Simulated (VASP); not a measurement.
# MgO in VASP: how settings move the PBE single point

Aim: see what changed inputs do to the PBE single point of wurtzite MgO, under +1.0 % strain along z alone. This is a trial cell built on a prototype, not taken from a measured structure, and it needn't be the compound's ground state.

The runs shown are made with VASP 6.6.1. PAW datasets, plane waves. Simulation only: spin-unpolarised, and no claim that this is the phase found in nature.

## 1. The structure to begin with

The cell comes from an earlier relaxation with r2SCAN in another program, then strained, with the atoms relaxed again. Some of the altered inputs switch spin polarisation on.

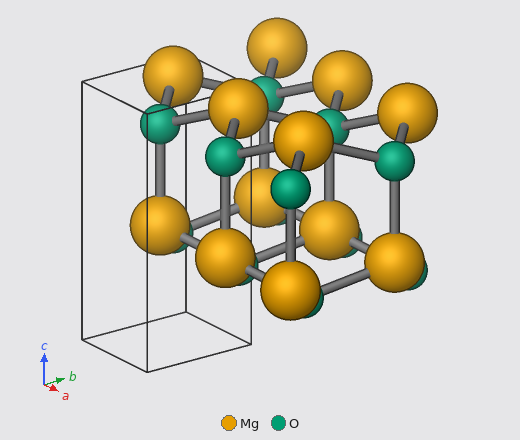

The structure, slightly off an axis: magnesium amber, oxygen teal. 3×2×1 cells are drawn.

As a file:

```cif
data_structure
_symmetry_space_group_name_H-M 'P 1'
_symmetry_Int_Tables_number 1
_cell_length_a 3.2882
_cell_length_b 3.2882
_cell_length_c 5.0847
_cell_angle_alpha 90.000
_cell_angle_beta 90.000
_cell_angle_gamma 120.000
_cell_volume 47.61
loop_
_atom_site_label
_atom_site_type_symbol
_atom_site_fract_x
_atom_site_fract_y
_atom_site_fract_z
_atom_site_occupancy
Mg1 Mg 0.33333 0.66667 0.99167 1
Mg2 Mg 0.66667 0.33333 0.49167 1
O1 O 0.33333 0.66667 0.38333 1
O2 O 0.66667 0.33333 0.88333 1
```

## 2. The reference run

The input, INCAR:

```
ENCUT = 520.000000
SIGMA = 0.020000
EDIFF = 1.00e-07
GGA = PE
PREC = Accurate
IBRION = -1
ISIF = 2
ISMEAR = -1
NBANDS = 16
NELM = 120
NSW = 0
LASPH = .TRUE.
LCHARG = .FALSE.
LWAVE = .FALSE.
LREAL = .FALSE.
```

The input, KPOINTS:

```
KPOINTS created by Atomic Simulation Environment
0
Gamma
12 12 6
0 0 0
```

The input, POSCAR:

```
Mg O
 1.0000000000000000
     3.2882172281021651   -0.0000000000288675    0.0000000000000000
    -1.6441086140260825    2.8476796527125590    0.0000000000000000
     0.0000000000000000    0.0000000000000000    5.0847099375000004
 Mg  O
   2   2
Cartesian
  0.0000000000166667  1.8984531017987500 -0.0423310963688783
  1.6441086140594163  0.9492265508849415  2.5000238723811226
  0.0000000000166667  1.8984531017987500  1.9490973229313788
  1.6441086140594163  0.9492265508849415  4.4914522916813793
```

A file KPOINTS_OPT adds named points for the levels; it doesn't enter the self-consistent loop.

Potentials: the recommended PBE PAW datasets, 16 valence electrons.

Run with:

```bash
> mpirun -np 1 vasp_std
```

The closing lines of the self-consistent loop in OSZICAR:

```text
DAV:  11    -0.235270451876E+02   -0.22371E-04   -0.15222E-05  2872   0.271E-02    0.202E-02
DAV:  12    -0.235270457211E+02   -0.53352E-06   -0.93609E-06  2456   0.263E-02    0.224E-03
DAV:  13    -0.235270457049E+02    0.16261E-07   -0.46682E-07  2840   0.508E-03
   1 F= -.23527046E+02 E0= -.23527046E+02  d E =-.402724E-10
```

Run time: 25 s. Hardware: 1 MPI rank of Intel Xeon Platinum 8488C, shared host; peak memory 0.22 GiB.

It gives: energy (σ→0) -23.5270 eV, pressure 2.42 GPa, gap on the mesh 3.52 eV.

## 3. Try 1

Edit INCAR of step 2 so:

```diff
@@ -15 +15,4 @@
 LREAL = .FALSE.
+ISPIN = 2
+MAGMOM = 3 3 3 -3
+ADDGRID = .TRUE.
```

KPOINTS is that of step 2.

POSCAR is that of step 2.

Run with:

```bash
> mpirun -np 1 vasp_std
```

Standard output, without the iteration lines:

```text
POSCAR found type information on POSCAR MgO
 POSCAR found :  2 types and       4 ions
 LDA part: xc-table for (Slater+PW92), standard interpolation
 POSCAR, INCAR and KPOINTS ok, starting setup
 FFT: planning ... GRIDC
 FFT: planning ... GRID_SOFT
 FFT: planning ... GRID
 WAVECAR not read
 entering main loop
```

OSZICAR:

```text
N       E                     dE             d eps       ncg     rms          rms(c)
DAV:   1     0.810305217284E+02    0.81031E+02   -0.78184E+03  6400   0.860E+02
DAV:   2    -0.726455705836E+01   -0.88295E+02   -0.81633E+02  8752   0.204E+02
DAV:   3    -0.114696500641E+02   -0.42051E+01   -0.41964E+01  7584   0.463E+01
DAV:   4    -0.114906101638E+02   -0.20960E-01   -0.20960E-01  7928   0.378E+00
DAV:   5    -0.114907483370E+02   -0.13817E-03   -0.13817E-03  7768   0.286E-01    0.294E+01
DAV:   6    -0.221569339826E+02   -0.10666E+02   -0.23485E+01  6800   0.359E+01    0.791E+00
DAV:   7    -0.234611034682E+02   -0.13042E+01   -0.26516E+00  7704   0.120E+01    0.295E+00
DAV:   8    -0.235149587339E+02   -0.53855E-01   -0.25537E-01  7608   0.405E+00    0.127E+00
DAV:   9    -0.235207242527E+02   -0.57655E-02   -0.40429E-02  6512   0.175E+00    0.722E-01
DAV:  10    -0.235256507231E+02   -0.49265E-02   -0.41219E-03  6680   0.617E-01    0.160E-01
DAV:  11    -0.235267697377E+02   -0.11190E-02   -0.18658E-03  6792   0.334E-01    0.796E-02
DAV:  12    -0.235269106653E+02   -0.14093E-03   -0.14069E-04  6728   0.114E-01    0.387E-02
DAV:  13    -0.235270234920E+02   -0.11283E-03   -0.11711E-04  6512   0.860E-02    0.163E-02
DAV:  14    -0.235270310904E+02   -0.75984E-05   -0.11244E-05  6760   0.405E-02    0.597E-03
DAV:  15    -0.235270319234E+02   -0.83299E-06   -0.46495E-06  7256   0.183E-02    0.271E-03
DAV:  16    -0.235270321900E+02   -0.26661E-06   -0.47574E-07  6672   0.833E-03    0.123E-03
DAV:  17    -0.235270322411E+02   -0.51112E-07   -0.15309E-07  5880   0.307E-03
   1 F= -.23527032E+02 E0= -.23527032E+02  d E =-.403682E-10  mag=     0.0000
```

From OUTCAR:

```text
k-points           NKPTS =    100   k-points in BZ     NKDIM =    100   number of bands    NBANDS=     16

   NELECT =      16.0000    total number of electrons

   dimension x,y,z NGX =    24 NGY =   24 NGZ =   40
   dimension x,y,z NGXF=    48 NGYF=   48 NGZF=   80

  energy-cutoff  :      520.00
  volume of cell :       47.61
      direct lattice vectors                 reciprocal lattice vectors
     3.288217228 -0.000000000  0.000000000     0.304116161  0.175581547  0.000000000
    -1.644108614  2.847679653  0.000000000     0.000000000  0.351163095  0.000000000
     0.000000000  0.000000000  5.084709938     0.000000000  0.000000000  0.196668052

 k-points in reciprocal lattice and weights: KPOINTS created by Atomic Simulation Env
   0.00000000  0.00000000  0.00000000       0.001
   0.08333333  0.00000000  0.00000000       0.007
   0.16666667  0.00000000  0.00000000       0.007
   0.25000000  0.00000000  0.00000000       0.007
   0.33333333  0.00000000  0.00000000       0.007
   0.41666667  0.00000000  0.00000000       0.007
   0.50000000  0.00000000  0.00000000       0.003
   0.08333333  0.08333333  0.00000000       0.007
[... 92 more k-points ...]

 E-fermi :   1.3680

 k-point     1 :       0.0000    0.0000    0.0000
  band No.  band energies     occupation
      1     -15.1387      1.00000
      2     -14.3843      1.00000
      3      -2.1945      1.00000
      4       0.3987      1.00000
      5       0.3987      1.00000
      6       0.6935      1.00000
      7       0.6935      1.00000
      8       1.0035      1.00000
      9       4.5274      0.00000
     10       9.5265      0.00000
     11      11.2047      0.00000
     12      15.3441      0.00000
     13      15.3441      0.00000
     14      17.1865      0.00000
     15      17.6472      0.00000
     16      17.6472      0.00000

 k-point     2 :       0.0833    0.0000    0.0000
  band No.  band energies     occupation
      1     -15.1039      1.00000
      2     -14.3710      1.00000
      3      -2.1255      1.00000
      4       0.2244      1.00000
      5       0.3509      1.00000
      6       0.4571      1.00000
      7       0.6960      1.00000
      8       0.9835      1.00000
      9       4.8701      0.00000
     10       9.7286      0.00000
     11      11.1458      0.00000
     12      14.3928      0.00000
     13      15.4625      0.00000
     14      17.0876      0.00000
     15      17.6528      0.00000
     16      17.8151      0.00000

 k-point     3 :       0.1667    0.0000    0.0000
  band No.  band energies     occupation
      1     -15.0051      1.00000
      2     -14.3366      1.00000
      3      -1.9254      1.00000
      4      -0.3035      1.00000
      5       0.0344      1.00000
      6       0.2368      1.00000
      7       0.6882      1.00000
      8       0.9178      1.00000
      9       5.6739      0.00000
     10      10.1621      0.00000
     11      11.0432      0.00000
     12      13.0939      0.00000
     13      15.7591      0.00000
     14      15.7924      0.00000
     15      16.6651      0.00000
     16      17.0359      0.00000

[... the tables of k-points 4 to 100 left out ...]

  Total        0.7545742      0.7545742      0.6502360     -0.0000000     -0.0000000      0.0000000
  in kB       25.3918717     25.3918717     21.8808298     -0.0000000     -0.0000000      0.0000000
  external PRESSURE =      24.2215244 kB  Pullay stress =       0.0000000 kB

 POSITION                                       TOTAL-FORCE (eV/Angst)
 -----------------------------------------------------------------------------------
      0.00000      1.89845      5.04238        -0.000000      0.000000     -0.014346
      1.64411      0.94923      2.50002         0.000000     -0.000000     -0.014258
      0.00000      1.89845      1.94910        -0.000000      0.000000      0.014304
      1.64411      0.94923      4.49145        -0.000000      0.000000      0.014300
 -----------------------------------------------------------------------------------
    total drift:                               -0.000000     -0.000000      0.001315

  FREE ENERGIE OF THE ION-ELECTRON SYSTEM (eV)
  ---------------------------------------------------
  free  energy   TOTEN  =       -23.5270322411 eV

  energy  without entropy=      -23.5270322410  energy(sigma->0) =      -23.52703224
```

Run time: 1.7 min. Hardware: 1 MPI rank of Intel Xeon Platinum 8488C, shared host; peak memory 0.33 GiB.

Changed: ISPIN = 2, MAGMOM = 3 3 3 -3, ADDGRID = .TRUE.. The run ends normally. Against the reference the energy moves by less than 0.1 meV/atom. The run starts with moments and ends with 0.00 μB a cell; with opposed starts a zero total doesn't show whether local moments remain.

## 4. Try 2

Edit INCAR of step 2 so:

```diff
@@ -8,3 +8,2 @@
 ISMEAR = -1
-NBANDS = 16
 NELM = 120
@@ -15 +14,3 @@
 LREAL = .FALSE.
+NELECT = 17
+NBANDS = 12
```

KPOINTS is that of step 2.

POSCAR is that of step 2.

Run with:

```bash
> mpirun -np 1 vasp_std
```

Standard output, without the iteration lines:

```text
POSCAR found type information on POSCAR MgO
 POSCAR found :  2 types and       4 ions
 LDA part: xc-table for (Slater+PW92), standard interpolation
 POSCAR, INCAR and KPOINTS ok, starting setup
 FFT: planning ... GRIDC
 FFT: planning ... GRID_SOFT
 FFT: planning ... GRID
 WAVECAR not read
 entering main loop
 the old and the new charge density differ
    0.130E+01
```

OSZICAR:

```text
N       E                     dE             d eps       ncg     rms          rms(c)
DAV:   1     0.881625586651E+02    0.88163E+02   -0.82361E+03  1824   0.122E+03
DAV:   2    -0.163632091474E+02   -0.10453E+03   -0.99042E+02  2612   0.253E+02
DAV:   3    -0.220987251398E+02   -0.57355E+01   -0.56607E+01  2248   0.641E+01
DAV:   4    -0.221311667062E+02   -0.32442E-01   -0.32439E-01  1936   0.574E+00
DAV:   5    -0.221313705102E+02   -0.20380E-03   -0.20380E-03  2192   0.443E-01    0.130E+01
DAV:   6    -0.169124161512E+02    0.52190E+01   -0.23714E+01  1972   0.421E+01    0.391E+00
DAV:   7    -0.168357708865E+02    0.76645E-01   -0.44497E-01  1824   0.678E+00    0.210E+00
DAV:   8    -0.167953165190E+02    0.40454E-01   -0.11881E-01  1944   0.460E+00    0.559E-01
DAV:   9    -0.167907008938E+02    0.46156E-02   -0.15666E-02  2084   0.121E+00    0.123E-01
DAV:  10    -0.167908641466E+02   -0.16325E-03   -0.55453E-04  1972   0.225E-01    0.126E-02
DAV:  11    -0.167908679347E+02   -0.37882E-05   -0.24122E-05  2232   0.374E-02    0.829E-03
DAV:  12    -0.167908667055E+02    0.12293E-05   -0.38234E-06  2064   0.175E-02    0.909E-04
DAV:  13    -0.167908666952E+02    0.10246E-07   -0.10335E-07  1168   0.329E-03
   1 F= -.16790867E+02 E0= -.16789298E+02  d E =-.313761E-02
```

OUTCAR, selected sections:

```text
k-points           NKPTS =     76   k-points in BZ     NKDIM =     76   number of bands    NBANDS=     12

   NELECT =      17.0000    total number of electrons

   dimension x,y,z NGX =    24 NGY =   24 NGZ =   40
   dimension x,y,z NGXF=    48 NGYF=   48 NGZF=   80

  energy-cutoff  :      520.00
  volume of cell :       47.61
      direct lattice vectors                 reciprocal lattice vectors
     3.288217228 -0.000000000  0.000000000     0.304116161  0.175581547  0.000000000
    -1.644108614  2.847679653  0.000000000     0.000000000  0.351163095  0.000000000
     0.000000000  0.000000000  5.084709938     0.000000000  0.000000000  0.196668052

 k-points in reciprocal lattice and weights: KPOINTS created by Atomic Simulation Env
   0.00000000  0.00000000  0.00000000       0.001
   0.08333333  0.00000000  0.00000000       0.007
   0.16666667  0.00000000  0.00000000       0.007
   0.25000000  0.00000000  0.00000000       0.007
   0.33333333  0.00000000  0.00000000       0.007
   0.41666667  0.00000000  0.00000000       0.007
   0.50000000  0.00000000  0.00000000       0.003
   0.08333333  0.08333333  0.00000000       0.007
[... 68 more k-points ...]

 E-fermi :   7.4964

 k-point     1 :       0.0000    0.0000    0.0000
  band No.  band energies     occupation
      1     -15.2725      2.00000
      2     -14.4741      2.00000
      3      -2.5094      2.00000
      4       0.3018      2.00000
      5       0.3018      2.00000
      6       0.6106      2.00000
      7       0.6106      2.00000
      8       0.9172      2.00000
      9       3.8397      2.00000
     10       8.9053      0.00000
     11      10.6263      0.00000
     12      14.7186      0.00000

 k-point     2 :       0.0833    0.0000    0.0000
  band No.  band energies     occupation
      1     -15.2358      2.00000
      2     -14.4600      2.00000
      3      -2.4364      2.00000
      4       0.1065      2.00000
      5       0.2498      2.00000
      6       0.3345      2.00000
      7       0.6140      2.00000
      8       0.8963      2.00000
      9       4.2266      2.00000
     10       9.1169      0.00000
     11      10.5563      0.00000
     12      13.7155      0.00000

 k-point     3 :       0.1667    0.0000    0.0000
  band No.  band energies     occupation
      1     -15.1315      2.00000
      2     -14.4237      2.00000
      3      -2.2243      2.00000
      4      -0.4928      2.00000
      5      -0.1130      2.00000
      6       0.1264      2.00000
      7       0.6067      2.00000
      8       0.8269      2.00000
      9       5.0857      2.00000
     10       9.5603      0.00000
     11      10.4251      0.00000
     12      12.4071      0.00000

 k-point     4 :       0.2500    0.0000    0.0000
  band No.  band energies     occupation
      1     -14.9789      2.00000
      2     -14.3797      2.00000
      3      -1.8966      2.00000
      4      -1.1860      2.00000
      5      -0.5677      2.00000
      6      -0.0186      2.00000
      7       0.5777      2.00000
      8       0.6974      2.00000
      9       6.0714      2.00000
     10       9.5509      0.00000
     11      10.4390      0.00000
     12      11.6879      0.00000

[... the tables of k-points 5 to 76 left out ...]

  Total       12.0542365     12.0542365     11.8649510      0.0000000      0.0000000      0.0000000
  in kB      405.6322490    405.6322490    399.2626788      0.0000000      0.0000000      0.0000000
  external PRESSURE =     403.5090589 kB  Pullay stress =       0.0000000 kB

 POSITION                                       TOTAL-FORCE (eV/Angst)
 -----------------------------------------------------------------------------------
      0.00000      1.89845      5.04238         0.000000     -0.000000      0.019078
      1.64411      0.94923      2.50002        -0.000000     -0.000000      0.019078
      0.00000      1.89845      1.94910        -0.000000     -0.000000     -0.019078
      1.64411      0.94923      4.49145         0.000000      0.000000     -0.019078
 -----------------------------------------------------------------------------------
    total drift:                               -0.000000     -0.000000      0.001692

  FREE ENERGIE OF THE ION-ELECTRON SYSTEM (eV)
  ---------------------------------------------------
  free  energy   TOTEN  =       -16.7908666952 eV

  energy  without entropy=      -16.7877290818  energy(sigma->0) =      -16.78929789
```

Wall time 24 s (1 MPI rank of Intel Xeon Platinum 8488C, shared host); peak memory 0.19 GiB.

Changed: NELECT = 17, NBANDS = 12. The run ends normally. Its total energy is on another scale than the reference's; the pressure goes from 2.4 to 40.4 GPa. The pressure of a charged cell depends on the background and is no physical response. The cell is charged, with a uniform background to balance it.

[end of part 1 of 2]
